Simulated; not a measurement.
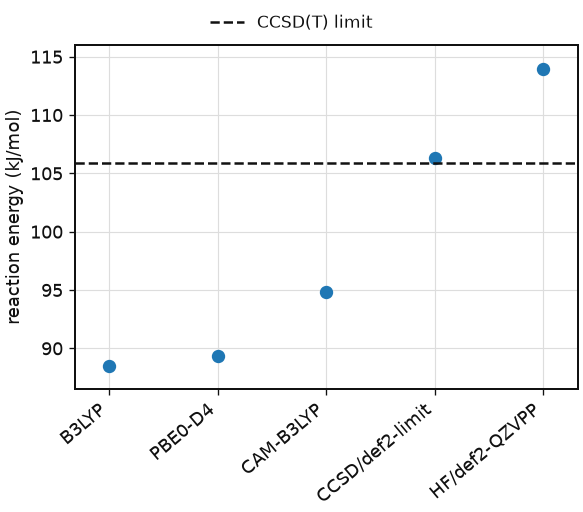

Electronic reaction energy of Ge₂H₆O ([GeH3][O][GeH3]) + CH₃F₃Ge ([CH3][Ge]([F])([F])[F]) → Ge₂H₃F₃ ([F][Ge]([F])([F])[GeH3]) + CH₆GeO (C[O][GeH3]) (SMILES in brackets) at several levels (functionals in def2-TZVPP unless a basis is named), isolated molecules at PBE0-D4 triple-zeta geometries, minima by their frequencies, no zero-point or thermal terms. The line is frozen-core CCSD(T) at the basis limit (MP2 extrapolated from triple and quadruple zeta, plus CCSD(T) less MP2 in a smaller set). No dispersion term is added to B3LYP and CAM-B3LYP.

What do zero-point energy and temperature add?

Zero-point change 3.0 kJ/mol; at 298.15 K and 1 bar the CCSD(T) limit plus thermal terms gives an enthalpy of reaction of 109.2 and a free energy of 110.3 kJ/mol (harmonic PBE0-D4 modes, ideal gas).

Give the values.

```csv
level,kJ/mol,less CCSD(T) limit
B3LYP,88.5,−17.4
PBE0-D4,89.3,−16.6
CAM-B3LYP,94.8,−11.0
CCSD/def2-limit,106.3,0.5
HF/def2-QZVPP,114.0,8.1
CCSD(T) limit,105.9,0.0
```

Note: no scalar relativity up to krypton; outer-core shells are correlated without core-valence functions, which makes the correlated values less sure.
